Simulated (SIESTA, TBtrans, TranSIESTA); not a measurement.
# Green-function transport: 5 layers of Ta in Cu(111), on the host's in-plane sites (partly relaxed at zero bias, lead layers held), part 2 of 4

A study of how the conductance of 5 layers of Ta in Cu(111), on the host's in-plane sites (partly relaxed at zero bias, lead layers held) changes with the level of theory. The current runs along the third cell vector; the first and last atoms are layers of the leads.

SIESTA 5.4.2, TranSIESTA 5.4.2 and TBtrans 5.4.2; PBE, numerical atomic orbitals (DZP), PseudoDojo norm-conserving files converted to PSML; periodic bulk run (the session's first sound run).

So far. Step 2 (Relaxing the channel): One of the self-consistent cycles on the way hit its cap; the geometry one move past that of the least force is carried on. Step 3 (Bulk run of the lead): SIESTA lists orbital radii in bohr. The longest on the lead's atoms, 6.29 bohr, is 3.33 Å, so two such orbitals overlap up to 6.66 Å; the nearest atoms of layers two apart are 8.54 Å apart. The projectors of the pseudopotentials let the Hamiltonian reach a little farther than the overlap.

In doubt: a PseudoDojo file used here is known to give poor structures and forces, which bears on pressures, cells, forces and phonons.

**4. Self-consistent junction, 0 V**

This step: PBE, numerical atomic orbitals (DZP), PseudoDojo norm-conserving files converted to PSML; open system by non-equilibrium Green functions (TranSIESTA 5.4.2).

System of this step: 5 layers of Ta in Cu(111), on the host's in-plane sites as built, then partly relaxed. The cell holds 18 atoms: 13 Cu and 5 Ta. Cell: a = 2.574 Å, b = 2.574 Å, c = 43.266 Å, α = 90.0°, β = 90.0°, γ = 60.0°. Regions: left electrode layer, 3 atoms (3 Cu); scattering region, 12 atoms (7 Cu and 5 Ta); right electrode layer, 3 atoms (3 Cu). The structure's axis is c.

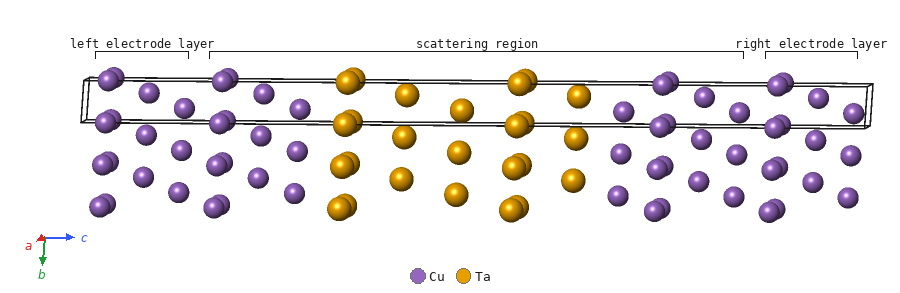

The cell of this step (copper purple, tantalum orange). 1×3×1 cells are drawn. Some periodic images of atoms are drawn too.

The scattering region is made self-consistent with the leads attached; the density comes from a contour in the complex plane, and the charge is free to flow in or out.

The input, DEV.fdf:

```
SystemLabel DEV
NumberOfAtoms 18
NumberOfSpecies 2
%block ChemicalSpeciesLabel
  1 29 Cu
  2 73 Ta
%endblock ChemicalSpeciesLabel
LatticeConstant 1.0 Ang
%block LatticeVectors
  2.573869 0.000000 0.000000
  1.286934 2.229036 0.000000
  0.000000 0.000000 43.266182
%endblock LatticeVectors
AtomicCoordinatesFormat Ang
%block AtomicCoordinatesAndAtomicSpecies
  0.000000 0.000000 1.050777 1
  1.286934 0.743012 3.152332 1
  2.573869 1.486024 5.253887 1
  0.000000 0.000000 7.353532 1
  1.286932 0.743011 9.489441 1
  2.573885 1.486033 11.645349 1
  -0.000004 -0.000002 14.277767 2
  1.286933 0.743012 17.397568 2
  2.573869 1.486024 20.582268 2
  0.000001 0.000000 23.766807 2
  1.286938 0.743014 26.886767 2
  2.573855 1.486016 29.515553 1
  0.000002 0.000001 31.674961 1
  1.286934 0.743012 33.810911 1
  2.573868 1.486024 35.910680 1
  0.000000 0.000000 38.012294 1
  1.286934 0.743012 40.113849 1
  2.573869 1.486024 42.215404 1
%endblock AtomicCoordinatesAndAtomicSpecies
XC.Functional GGA
XC.Authors PBE
PAO.BasisSize DZP
PAO.EnergyShift 0.01 Ry
PAO.SplitNorm 0.15
Mesh.Cutoff 300 Ry
ElectronicTemperature 300 K
Spin non-polarized
MaxSCFIterations 200
SCF.MustConverge true
SCF.DM.Tolerance 0.002
SCF.H.Tolerance 0.03 eV
TS.SCF.DM.Tolerance 0.0001
TS.SCF.H.Tolerance 2.205e-04 Ry
SCF.Mixer.Method Pulay
SCF.Mixer.Weight 0.05
SCF.Mixer.History 10
WriteMullikenPop 1
%block kgrid.MonkhorstPack
  10 0 0 0.0
  0 10 0 0.0
  0 0 2 0.0
%endblock kgrid.MonkhorstPack
%block TS.Elecs
  Left
  Right
%endblock TS.Elecs
%block TS.Elec.Left
  HS ELEC.TSHS
  DM-init bulk
  chemical-potential Left
  semi-inf-direction -A3
  electrode-position 1
  bulk true
  Eta 0.0001 eV
  Out-of-core true
  tbt.Out-of-core false
%endblock TS.Elec.Left
%block TS.Elec.Right
  HS ELEC.TSHS
  DM-init bulk
  chemical-potential Right
  semi-inf-direction +A3
  electrode-position end -1
  bulk true
  Eta 0.0001 eV
  Out-of-core true
  tbt.Out-of-core false
%endblock TS.Elec.Right
%block TS.ChemPots
  Left
  Right
%endblock TS.ChemPots
%block TS.ChemPot.Left
  mu V/2
  contour.eq
    begin
      C-Left
      T-Left
    end
%endblock TS.ChemPot.Left
%block TS.Contour.C-Left
  part circle
  from -130.0 eV + V/2 to -10 kT + V/2
  points 40
  method g-legendre
%endblock TS.Contour.C-Left
%block TS.Contour.T-Left
  part tail
  from prev to inf
  points 10
  method g-fermi
%endblock TS.Contour.T-Left
%block TS.ChemPot.Right
  mu -V/2
  contour.eq
    begin
      C-Right
      T-Right
    end
%endblock TS.ChemPot.Right
%block TS.Contour.C-Right
  part circle
  from -130.0 eV - V/2 to -10 kT - V/2
  points 40
  method g-legendre
%endblock TS.Contour.C-Right
%block TS.Contour.T-Right
  part tail
  from prev to inf
  points 10
  method g-fermi
%endblock TS.Contour.T-Right
TS.Elecs.Neglect.Principal true
TS.Contours.Eq.Pole 2.5 eV
%block TS.Contours.nEq
  neq
%endblock TS.Contours.nEq
%block TS.Contour.nEq.neq
  part line
  from -|V|/2 - 5 kT to |V|/2 + 5 kT
  delta 0.02 eV
  method mid-rule
%endblock TS.Contour.nEq.neq
Diag.ParallelOverK true
SaveElectrostaticPotential true
DM.UseSaveDM true
SolutionMethod transiesta
TS.Voltage 0 eV
TS.SCF.dQ.Converge false
TS.Contours.nEq.Eta 0.005 eV
```

Run with:

```bash
> OMP_NUM_THREADS=1 mpirun -n 4 siesta DEV.fdf > dzp.scf0.out
```

Log:

```text
[set-up: chosen lines alone; mixer, timer, moment and ruler lines and repeats of a warning are left out throughout]
                           *  WELCOME TO SIESTA  *
reinit: Reading from file DEV.fdf
reinit: System Label: DEV
Semicore shell(s) with  8 electrons included in the valence for Cu
Semicore shell(s) with  8 electrons included in the valence for Ta
# WARNING: This information might be incomplete!
siesta: System type = bulk
initatomlists: Number of atoms, orbitals, and projectors:     18   342   394
redata: Spin configuration                          = none
redata: Mesh Cutoff                                 =   300.0000 Ry
redata: Max. number of SCF Iter                     =      200
Total number of electrons:   312.000000
siesta: k-grid: Number of k-points = 116
Electrode: Left has very few k-points in the semi-infinite direction, at least 20 is recommended.
ts: Voltage                                         =    0.0000 Volts
ts: Electronic temperature                          =  300.000000 K
ts: Solution method                                 =    BTD
ts:           >> Electrodes <<
ts: >> Left
ts:   Semi-infinite direction for electrode         = negative wrt. E3
ts:   Chemical shift                                =    0.000000 eV
ts:   Electronic temperature                        =  300.000000 K
ts:   Bulk H, S in electrode region                 =    T
ts: >> Right
ts:   Semi-infinite direction for electrode         = positive wrt. E3
ts:   Chemical shift                                =    0.000000 eV
ts:   Electronic temperature                        =  300.000000 K
ts:   Bulk H, S in electrode region                 =    T
ts:            >> Residual contour <<
ts:    Number of poles                              =   16
ts:          >> Equilibrium contour <<
 Left principal cell is perfect!
 Right principal cell is perfect!
Attempting to read DM, EDM from TSDE file... Failed...
Attempting to read DM from file... Failed...
transiesta: Initialization run using siesta
InitMesh: MESH = 24 x 24 x 480 = 276480
InitMesh: Mesh cutoff (required, used) =   300.000   320.398 Ry
[...]
iscf     Eharris(eV)        E_KS(eV)     FreeEng(eV)     dDmax    Ef(eV) dHmax(eV)
   scf:    1    21365.085903   -43520.070283   -43520.167659  3.104005  2.933539**********
   scf:    2  2554187.453424   707159.913408   707159.905616513.115107 62.817522**********
   scf:    3  -244540.374928    42865.515728    42865.504833511.495834  8.259373**********
   scf:    4  -105078.742833   -46094.249318   -46094.260020 14.315360  7.850867**********
   scf:    5   -83861.829110   -69016.382694   -69016.404230  2.102280  4.525074**********
   scf:    6   -74184.317201   -71845.563416   -71845.586992  0.217502  3.714163**********
   scf:    7   213846.141168     8872.447274     8872.376034  9.361320 -0.555639**********
   scf:    8   -47244.026749   -23605.776965   -23605.861469  6.109099 -1.888663**********
   scf:    9   -74627.894925   -52161.027361   -52161.079112  1.505606 -1.753345**********
   scf:   10   -44305.459735   -48316.254541   -48316.310554  0.262736 -1.985567**********
   scf:   11   -66622.505599   -58178.331115   -58178.372941  1.090836 -2.321431**********
   scf:   12   -37143.127721   -49306.667896   -49306.754277  1.156861 -0.016610**********
[... 128 further cycles ...]
ts-scf:  102   -84644.599234   -84644.579950   -84644.579950  0.001703 -2.592848  0.037649
ts-q:         D        E1        C1        E2        C2         dQ
ts-q:   197.757    56.763     0.244    56.763     0.236  0.577E-03
ts-scf:  103   -84644.601526   -84644.590636   -84644.590636  0.001633 -2.592848  0.059465
ts-q:   197.757    56.763     0.244    56.763     0.236 -0.390E-03
ts-scf:  104   -84644.487195   -84644.539321   -84644.539321  0.001225 -2.592848  0.042004
ts-q:   197.756    56.763     0.244    56.763     0.236 -0.224E-03
ts-scf:  105   -84644.544563   -84644.541876   -84644.541876  0.001366 -2.592848  0.038330
ts-q:   197.756    56.763     0.244    56.763     0.236 -0.441E-04
ts-scf:  106   -84644.558526   -84644.550130   -84644.550130  0.000319 -2.592848  0.015811
ts-q:   197.756    56.763     0.244    56.763     0.236 -0.597E-05
ts-scf:  107   -84644.543887   -84644.546993   -84644.546993  0.000219 -2.592848  0.014492
ts-q:   197.757    56.763     0.244    56.763     0.236 -0.269E-04
ts-scf:  108   -84644.538857   -84644.542934   -84644.542934  0.000504 -2.592848  0.020105
ts-q:   197.757    56.763     0.244    56.763     0.236  0.760E-05
ts-scf:  109   -84644.550231   -84644.546569   -84644.546569  0.000341 -2.592848  0.013910
ts-q:   197.757    56.763     0.244    56.763     0.236  0.125E-03
ts-scf:  110   -84644.558582   -84644.552529   -84644.552529  0.000383 -2.592848  0.004358
ts-q:   197.757    56.763     0.244    56.763     0.236  0.110E-03
ts-scf:  111   -84644.549756   -84644.551148   -84644.551148  0.000091 -2.592848  0.005988
ts-q:   197.757    56.763     0.244    56.763     0.236  0.141E-03
ts-scf:  112   -84644.550726   -84644.550925   -84644.550925  0.000086 -2.592848  0.003944
ts-q:   197.757    56.763     0.244    56.763     0.236  0.140E-03
ts-scf:  113   -84644.552746   -84644.551836   -84644.551836  0.000066 -2.592848  0.001362
SCF Convergence by DM+H criterion
max |DM_out - DM_in|         :     0.0000659150
max |H_out - H_in|      (eV) :     0.0013618987
     Q(TS) - Q(dev)          :     0.0001395576
SCF cycle converged after 113 iterations
[...]
siesta: E_KS(eV) =           -75905.0157
[...]
Max    0.608543    constrained
[...]
Max    0.608543    constrained
[...]
transiesta: Charge distribution, target =    312.00000
Total charge                  [Q]  :    312.00014
Device                        [D]  :    197.75689
Left                          [E1] :    56.76342
Left                 / device [C1] :     0.24367
Right                         [E2] :    56.76342
Right                / device [C2] :     0.23616
Other                         [O]  :      0.23658
Excess charge                [dQ]  :  1.39558E-04
[...]
siesta: Final energy (eV):
siesta:  Band Struct. =  -11401.482377
siesta:       Kinetic =   33122.379314
siesta:       Hartree =  158868.131499
siesta:         Edftu =       0.000000
siesta:       Eso     =       0.000000
siesta:    Ext. field =       0.000000
siesta:         Exch. =   -9713.930509
siesta:         Corr. =    -554.662428
siesta:     Bulk bias =       0.000000
siesta:   Exch.-corr. =  -10268.592937
siesta:  Ion-electron = -352334.366944
siesta:       Ion-ion =   94707.433378
siesta:       Ekinion =       0.000000
siesta: D3 dispersion =       0.000000
siesta:         Total =  -75905.015690
ts:         E-dN  =       0.000000
ts:     Band Stru =   -7026.922836
ts:       Kinetic =   18934.839502
ts:      Ion-elec = -346886.363277
ts:         Total =  -84644.551836
siesta:         Fermi =      -2.592848
siesta: Atomic forces (eV/Ang):
siesta:      1   -0.000000   -0.000000   -0.001486
siesta:      2   -0.000002   -0.000001   -0.018346
siesta:      3   -0.000036   -0.000022    0.369068
siesta:      4    0.000005    0.000003   -0.060606
siesta:      5    0.000011    0.000006    0.106370
siesta:      6   -0.000039   -0.000021    0.608543
siesta:      7   -0.000028   -0.000016    0.354541
siesta:      8    0.000000    0.000000   -0.014254
siesta:      9   -0.000000   -0.000000   -0.002007
siesta:     10    0.000000   -0.000000    0.012593
siesta:     11    0.000029    0.000016   -0.362713
siesta:     12    0.000049    0.000030   -0.588371
siesta:     13   -0.000008   -0.000004   -0.109513
siesta:     14    0.000007    0.000004   -0.050871
siesta:     15   -0.000016   -0.000003   -0.053402
siesta:     16    0.000038    0.000015   -0.188265
siesta:     17    0.000008    0.000004    0.000601
siesta:     18    0.000000   -0.000000    0.001834
siesta: ----------------------------------------
siesta:    Tot    0.000019    0.000011    0.003714
[...]
WARNING: BASIS_ENTHALPY and BASIS_HARRIS_ENTHALPY files are deprecated. They will be removed in future releases.
[...]
Mulliken Atomic Populations:
Atom #   charge [q] valence [e]  Species
     1    -0.000000   19.000000  Cu
     2     0.000252   18.999748  Cu
     3    -0.003799   19.003799  Cu
     4    -0.002767   19.002767  Cu
     5     0.001016   18.998984  Cu
     6    -0.080475   19.080475  Cu
     7     0.083015   12.916985  Ta
     8     0.001264   12.998736  Ta
     9     0.002790   12.997210  Ta
    10     0.001441   12.998559  Ta
    11     0.082849   12.917151  Ta
    12    -0.080934   19.080934  Cu
    13     0.001842   18.998158  Cu
    14    -0.004461   19.004461  Cu
    15    -0.002386   19.002386  Cu
    16     0.000049   18.999951  Cu
    17     0.000163   18.999837  Cu
    18    -0.000000   19.000000  Cu
--------------------
 Total    -0.000140
[...]
Job completed
Job completed
```

The job ended after 15 min (4 MPI ranks of Arm Neoverse V1, shared host; peak memory 0.98 GiB).

This step gave:

```
orbitals                         : 342
excess charge of the open region : 1.40e-4 e
```

The open region is not held to a fixed charge; it ends 1.4e-4 electron over neutrality, which is small. The largest force on an atom between the electrode layers and over 3 Å from them is 0.61 eV/Å.

**5. Transmission at zero bias**

This step: PBE, numerical atomic orbitals (DZP), PseudoDojo norm-conserving files converted to PSML; open system by non-equilibrium Green functions (TBtrans 5.4.2).

T(E) comes from the Green function of the saved Hamiltonian with both leads attached, energy by energy.

The input, TBT.fdf:

```
TS.Voltage 0 eV
%block TBT.k
  20 0 0 0.0
  0 20 0 0.0
  0 0 1 0.0
%endblock TBT.k
%block TBT.Contour.line
  from -0.62 eV to 0.62 eV
  delta 0.04 eV
  method mid-rule
%endblock TBT.Contour.line
TBT.T.Bulk true
TBT.DOS.Gf true
TBT.T.Eig 0
TBT.Elecs.Eta 0.0001 eV
%include DEV.fdf
```

Run with:

```bash
> OMP_NUM_THREADS=1 mpirun -n 4 tbtrans TBT.fdf > dzp.tbt0.out
```

Log:

```text
[set-up: chosen lines alone; mixer, timer, moment and ruler lines and repeats of a warning are left out throughout]
                           *  WELCOME TO TBtrans  *
reinit: Reading from file TBT.fdf
reinit: System Label: DEV
tbt: Number of transport k-points = 202
tbt: Electronic temperature (reference)             =  300.0000 K
tbt: No applied bias
tbt:           >> Electrodes <<
tbt: >> Left
tbt:   Chemical shift                               =    0.000000 eV
tbt:   Electronic temperature                       =  300.000000 K
tbt:   Electrode self-energy imaginary Eta          =  0.1000E-03 eV
tbt: >> Right
tbt:   Chemical shift                               =    0.000000 eV
tbt:   Electronic temperature                       =  300.000000 K
tbt:   Electrode self-energy imaginary Eta          =  0.1000E-03 eV
ts:              >> TBtrans contour <<
 Left principal cell is perfect!
 Right principal cell is perfect!
Region (12): [A]-device
  [ 4 -- 15 ]
  [ 1 -- 3 ]
  [ 4 -- 6 ]
  [ 16 -- 18 ]
  [ 13 -- 15 ]
Region (6): [TRI] device region
tbt: [memory] sum of electrode and sparse: 6.793 MB
tbt: Estimated file size of DEV.TBT.nc: 8.253 MB
[...]
Currents (ensure entire Fermi function window):
Left -> Right, V [V] / I [A]:  0.00000     V /  0.00000     A
Left -> Right, V [V] / P [W]:  0.00000     V /  0.00000     W
```

Elapsed: 45 s, on 4 MPI ranks; peak memory 0.18 GiB.

This step gave:

| Quantity | Value |
| --- | --- |
| transmission at the Fermi level | 0.3688 |
| open channels of the lead | 0.8022 |
| conductance | 0.3647 G₀ |
| conductance per area | 4.93e14 S/m² |

One spin. Transmission against energy, zero at the Fermi level:

| energy (eV) | transmission |
| --- | --- |
| -0.600 | 0.278 |
| -0.520 | 0.276 |
| -0.440 | 0.358 |
| -0.400 | 0.339 |
| -0.320 | 0.344 |
| -0.240 | 0.428 |
| -0.120 | 0.420 |
| -0.040 | 0.360 |
| 0.000 | 0.369 |
| 0.040 | 0.350 |
| 0.120 | 0.341 |
| 0.160 | 0.372 |
| 0.240 | 0.358 |
| 0.320 | 0.373 |
| 0.400 | 0.384 |
| 0.520 | 0.410 |
| 0.600 | 0.425 |

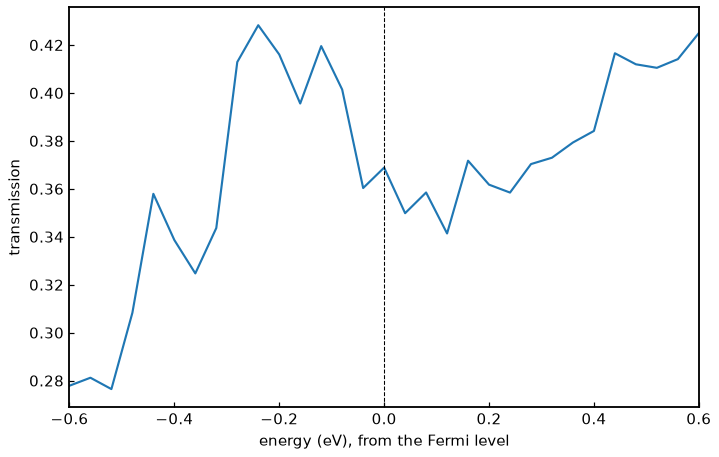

Transmission against energy.

At the mean Fermi level; k in fractions of b1, b2. Transmission by k, the first 40 of 202 rows:

| k1 | k2 | weight | t |
| --- | --- | --- | --- |
| -0.45 | 1.74e-17 | 0.005 | 0.6389 |
| -0.4 | 3.68e-18 | 0.005 | 0.9539 |
| -0.35 | -1.00e-17 | 0.005 | 0.9656 |
| -0.3 | 1.25e-17 | 0.005 | 0.5174 |
| -0.25 | 1.56e-17 | 0.005 | 6.59e-4 |
| -0.2 | 1.84e-18 | 0.005 | 0.006117 |
| -0.15 | 6.27e-18 | 0.005 | 3.64e-5 |
| -0.1 | 9.21e-19 | 0.005 | 5.53e-6 |
| -0.05 | 4.61e-19 | 0.005 | 8.98e-15 |
| 0 | 0 | 0.0025 | 3.50e-15 |
| 0.5 | -3.11e-17 | 0.0025 | 0.01611 |
| -0.45 | 0.05 | 0.005 | 0.1064 |
| -0.4 | 0.05 | 0.005 | 0.9803 |
| -0.35 | 0.05 | 0.005 | 0.9998 |
| -0.3 | 0.05 | 0.005 | 0.7896 |
| -0.25 | 0.05 | 0.005 | 0.1632 |
| -0.2 | 0.05 | 0.005 | 0.1018 |
| -0.15 | 0.05 | 0.005 | 1.74e-5 |
| -0.1 | 0.05 | 0.005 | 1.84e-5 |
| -0.05 | 0.05 | 0.005 | 6.71e-13 |
| 0 | 0.05 | 0.005 | 8.98e-15 |
| 0.05 | 0.05 | 0.005 | 8.98e-15 |
| 0.1 | 0.05 | 0.005 | 6.70e-13 |
| 0.15 | 0.05 | 0.005 | 1.84e-5 |
| 0.2 | 0.05 | 0.005 | 1.74e-5 |
| 0.25 | 0.05 | 0.005 | 0.1017 |
| 0.3 | 0.05 | 0.005 | 0.1633 |
| 0.35 | 0.05 | 0.005 | 0.7896 |
| 0.4 | 0.05 | 0.005 | 0.9998 |
| 0.45 | 0.05 | 0.005 | 0.9802 |
| 0.5 | 0.05 | 0.005 | 0.1064 |
| -0.45 | 0.1 | 0.005 | 0.004159 |
| -0.4 | 0.1 | 0.005 | 0.7582 |
| -0.35 | 0.1 | 0.005 | 0.9881 |
| -0.3 | 0.1 | 0.005 | 0.9011 |
| -0.25 | 0.1 | 0.005 | 0.3684 |
| -0.2 | 0.1 | 0.005 | 0.1133 |
| -0.15 | 0.1 | 0.005 | 1.43e-5 |
| -0.1 | 0.1 | 0.005 | 4.14e-6 |
| -0.05 | 0.1 | 0.005 | 1.84e-5 |

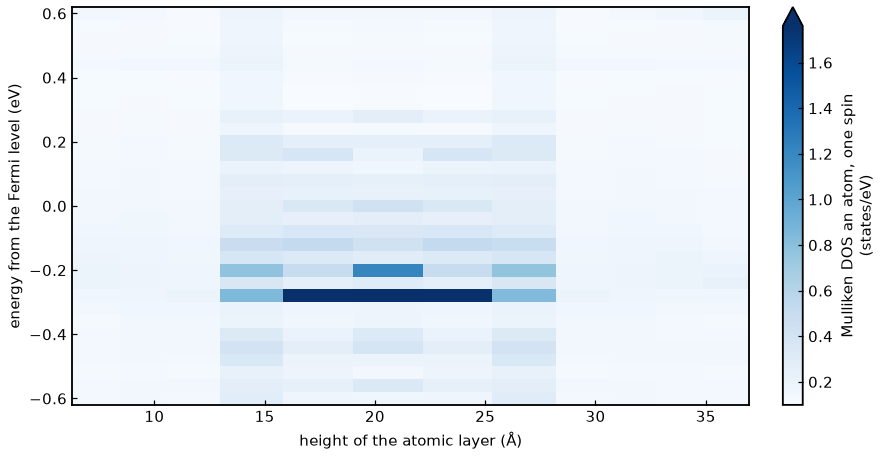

Mulliken DOS an atom, one spin over height of the atomic layer and energy from the Fermi level.

One spin. Open channels of the lead against energy, zero at the Fermi level:

| energy (eV) | open channels of the lead |
| --- | --- |
| -0.600 | 0.712 |
| -0.520 | 0.697 |
| -0.440 | 0.727 |
| -0.400 | 0.727 |
| -0.320 | 0.757 |
| -0.240 | 0.802 |
| -0.160 | 0.802 |
| -0.120 | 0.802 |
| -0.040 | 0.802 |
| 0.000 | 0.802 |
| 0.040 | 0.802 |
| 0.120 | 0.802 |
| 0.160 | 0.787 |
| 0.240 | 0.787 |
| 0.320 | 0.787 |
| 0.400 | 0.787 |
| 0.440 | 0.817 |
| 0.520 | 0.817 |
| 0.600 | 0.877 |

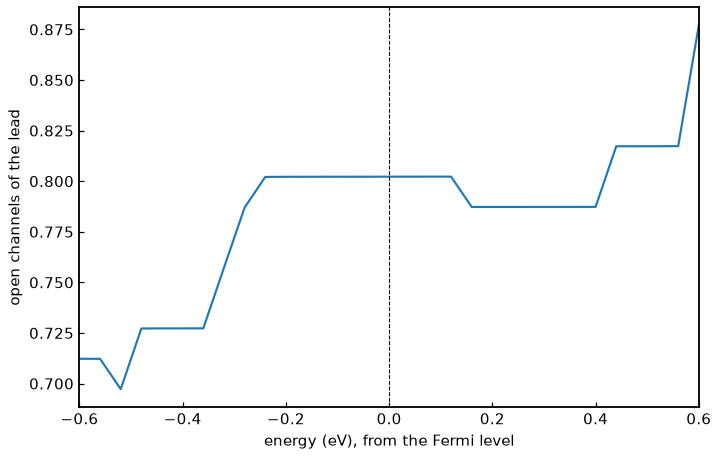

Open channels of the lead against energy.

One spin; device region. The density of states, device by energy, zero at the Fermi level; read off at these points:

| energy (eV) | density of states, device (states/eV) |
| --- | --- |
| -0.600 | 2.09 |
| -0.520 | 1.91 |
| -0.440 | 2.75 |
| -0.400 | 2.42 |
| -0.320 | 2.08 |
| -0.280 | 9.99 |
| -0.240 | 2.86 |
| -0.200 | 5.10 |
| -0.160 | 2.93 |
| -0.120 | 3.63 |
| -0.040 | 2.36 |
| 0.000 | 2.72 |
| 0.040 | 2.18 |
| 0.120 | 1.92 |
| 0.160 | 2.52 |
| 0.240 | 1.60 |
| 0.320 | 1.47 |
| 0.400 | 1.45 |
| 0.440 | 1.80 |
| 0.520 | 1.56 |
| 0.600 | 1.83 |

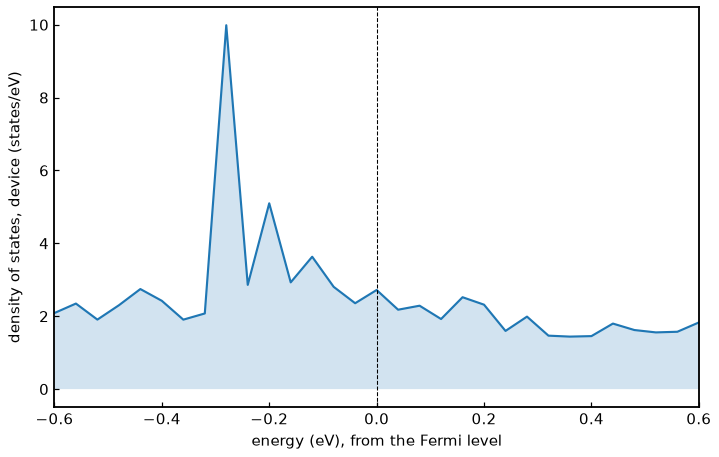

Density of states, device against energy.

The conductance is 0.365 G0. By hand: With G0 = 2e²/h = 77.48 µS, G = 0.365 × 77.48 µS = 28.3 µS, a resistance of 35.4 kΩ a cell. Per area that is a resistance of 0.00203 Ω µm², or 1.11 fΩ m² once the contact resistance of the lead's 0.8022 channels (thermal mean) is taken off.

**6. The junction at zero bias, case periodic cell**

This step: PBE, numerical atomic orbitals (DZP), PseudoDojo norm-conserving files converted to PSML; periodic run of the junction (SIESTA 5.4.2).

Changed here: periodic cell. A periodic run needs no contour and no self-energies in its cycle; at zero bias it agrees with the open one where the leads screen well.

Changes to DEV.fdf since step 4:

```diff
@@ -44,6 +44,4 @@
 SCF.MustConverge true
-SCF.DM.Tolerance 0.002
-SCF.H.Tolerance 0.03 eV
-TS.SCF.DM.Tolerance 0.0001
-TS.SCF.H.Tolerance 2.205e-04 Ry
+SCF.DM.Tolerance 0.0001
+SCF.H.Tolerance 0.001 eV
 SCF.Mixer.Method Pulay
@@ -141,5 +139,3 @@
 DM.UseSaveDM true
-SolutionMethod transiesta
-TS.Voltage 0 eV
-TS.SCF.dQ.Converge false
-TS.Contours.nEq.Eta 0.005 eV
+SolutionMethod diagon
+TS.HS.Save true
```

Run with:

```bash
> OMP_NUM_THREADS=1 mpirun -n 4 siesta DEV.fdf > periodic.scf0.out
```

Log:

```text
[...]
initatomlists: Number of atoms, orbitals, and projectors:     18   342   394
siesta: k-grid: Number of k-points = 116
Attempting to read DM from file... Failed...
InitMesh: MESH = 24 x 24 x 480 = 276480
[...]
iscf     Eharris(eV)        E_KS(eV)     FreeEng(eV)     dDmax    Ef(eV) dHmax(eV)
[...]
scf:   49   -75905.047340   -75905.047342   -75905.064359  0.000115 -1.763768  0.002088
   scf:   50   -75905.047338   -75905.047340   -75905.064359  0.000042 -1.763864  0.001114
   scf:   51   -75905.047338   -75905.047339   -75905.064359  0.000005 -1.763875  0.001199
   scf:   52   -75905.047339   -75905.047339   -75905.064359  0.000010 -1.763902  0.000636
[...]
SCF Convergence by DM+H criterion
max |DM_out - DM_in|         :     0.0000102159
max |H_out - H_in|      (eV) :     0.0006358607
SCF cycle converged after 52 iterations
siesta:         Total =  -75905.047339
siesta:         Fermi =      -1.763902
Job completed
```

Run time: 5.4 min. Hardware: 4 MPI ranks; peak memory 0.98 GiB.

Counted from each run's Fermi level, the end layer's on-site energies lie 0.013 eV from those of the bulk electrode, a small step on average. The largest force on an atom between the electrode layers is 0.61 eV/Å.

(Part 2 of 4 ends here.)

[Logs are printed without paths, hosts, clocks, repeated set-up lines and the standing remarks that a program may print on its own settings, such as how far it seeks lower states.]

[Hosts, paths, dates, database ids (printed as entryN), source tags and the programs' standing remarks are cut or masked in the printed files.]

[The hand estimate by Mott's formula is printed only where it lies within 25 % of the full integral.]
